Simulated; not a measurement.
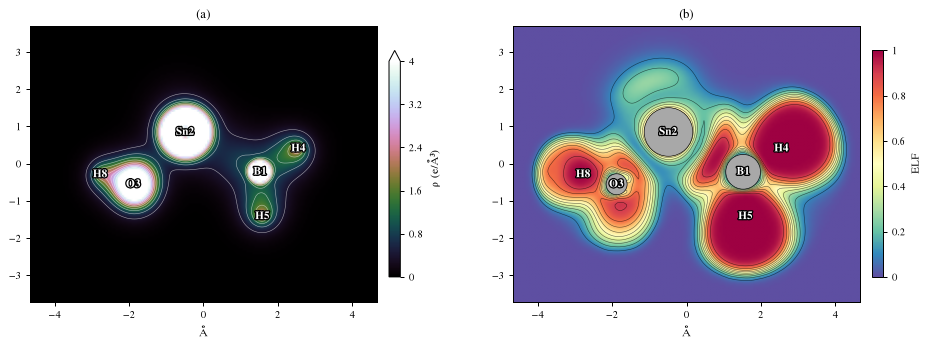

The picture shows: BH$_{5}$OSn. (a) electron density; (b) electron localisation function on the plane of atoms Sn2, B1 and H5. Grey discs cover the atomic cores in the ELF map.

Core potentials replace the inner electrons of Sn.

Computed with RHF/def2-SVP.

The calculation's input:

```
crystal:
  periodic: [false, false, false]
  atoms:
    - { symbol: B, position_ang: [-1.11615, 0.59628, -1.11367] }
    - { symbol: Sn, position_ang: [0.50612, 0.28853, 0.32098] }
    - { symbol: O, position_ang: [0.24222, -1.63481, 0.72208] }
    - { symbol: H, position_ang: [-0.88591, 0.77641, -2.23835] }
    - { symbol: H, position_ang: [-2.21727, 0.5431, -0.74714] }
    - { symbol: H, position_ang: [0.49371, 1.04794, 1.83883] }
    - { symbol: H, position_ang: [2.13449, 0.41017, -0.1347] }
    - { symbol: H, position_ang: [0.84279, -2.02762, 1.35196] }
basis:
  gaussian: { orbitals: def2-SVP }
hamiltonian:
  xc: hf
relax:
  f_tol: 0.015
  max_steps: 40
output:
  orbitals: {}
```

Run with:

```sh
dft run input.yaml --threads 1 --pin off --max-ram 2048MiB --backend cpu --events-out ev --progress --plain --runs-dir out
```

The fields are those of the relaxed geometry.

### Interpret the plot.

Atoms in the plane: B, Sn, O and H. Sn–O (1.98 Å): ρ at the midpoint is about 0.72 e/Å³; the ELF peaks at about 0.85 in the valence shell of O, 0.6 Å from its nucleus, and drops to about 0.15 between the two atoms. Sn–B (2.27 Å): ρ at the midpoint is about 0.63 e/Å³; the ELF peaks at about 1 in the valence shell of B, 0.8 Å from its nucleus, and drops to about 0.20 between the two atoms. O–H (0.94 Å): ρ at the midpoint is about 3.8 e/Å³; the ELF climbs to about 1 towards the hydrogen, as it does in any bond to H (an ordinary covalent bond to hydrogen). B–H (1.20 Å): the density is about 1.2 e/Å³ at the midpoint; the ELF climbs to about 1 towards the hydrogen; an ordinary covalent bond to hydrogen. The ELF also peaks beside O3, away from the bonds: lone-pair regions.

The run behind this (8 atoms in its input) took 49 s of wall time on one thread of Arm Neoverse V1, with a peak memory of 0.15 GiB. The host was shared with other jobs. The program was a development build.
